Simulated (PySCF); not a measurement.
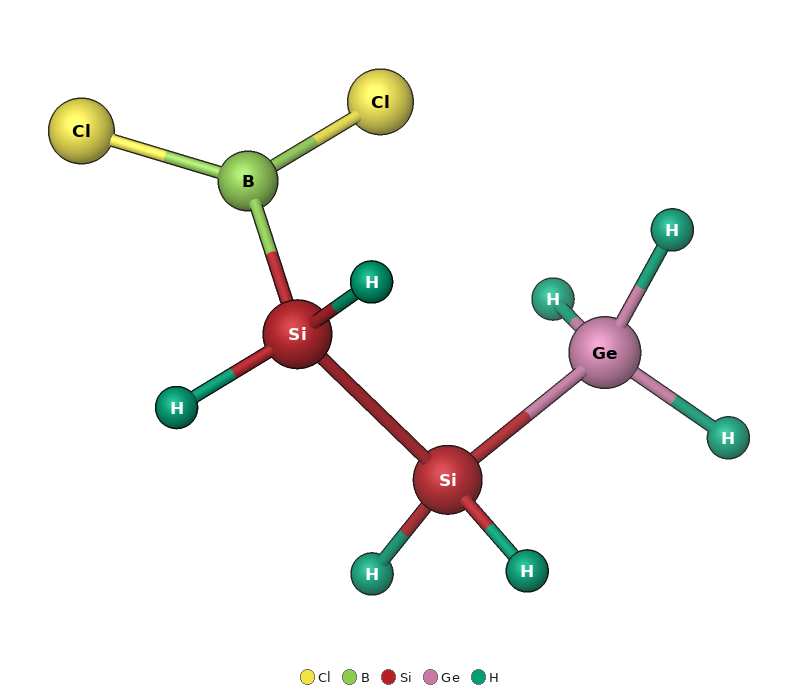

The geometry was computed by an optimisation with GFN2-xTB. No frequency run is at hand to confirm it as a minimum. Properties computed with B3LYP/def2-SVPD, gas phase (PySCF 2.14.0). Excitations: vertical, linear response.

> What is the dipole moment?

0.95 D.

> What is the HOMO energy (Kohn–Sham orbital)?

−7.92 eV.

> Give the lowest vertical singlet excitation at this level.

4.46 eV.

> What is the LUMO energy (Kohn–Sham orbital)?

−2.56 eV.

The geometry is semi-empirical. Around B, Ge, Si such bond lengths and angles can be off by a tenth of an ångström or more and by several degrees, and values that hang on the shape move with them.

Timing: the TDDFT B3LYP/def2-SVPD run behind this (13 atoms in its input) needed 39 s (wall time) on one thread of Arm Neoverse V2, with a peak memory of 0.86 GiB. The host was shared with other jobs.
